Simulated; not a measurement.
# Band gap in an electric field: 1T-SrCl₂ bilayer, AB

Runs of 1T-SrCl₂ bilayer, AB, by PBE; each point is a run of its own.

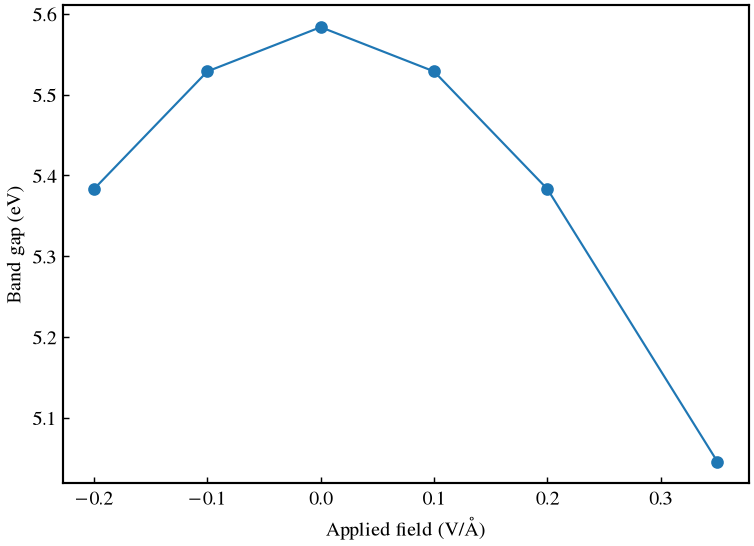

Without a field the gap is 5.58 eV; at 0.35 V/Å it is 5.05 eV.

Values given without a source come from calculations.

Measured cost of this study's runs, whether or not they are used above (PBE-D3(BJ), SrCl2, 6 atoms, k-mesh 12×12×1, cutoff 420 eV), all on 4 threads of Intel Xeon Platinum 8488C (Sapphire Rapids), shared host:

| run | runs | wall time |
| --- | --- | --- |
| SCF, bands and DOS | 2 | 22 to 24 s each |
| SCF and bands | 4 | 13 to 14 s each |
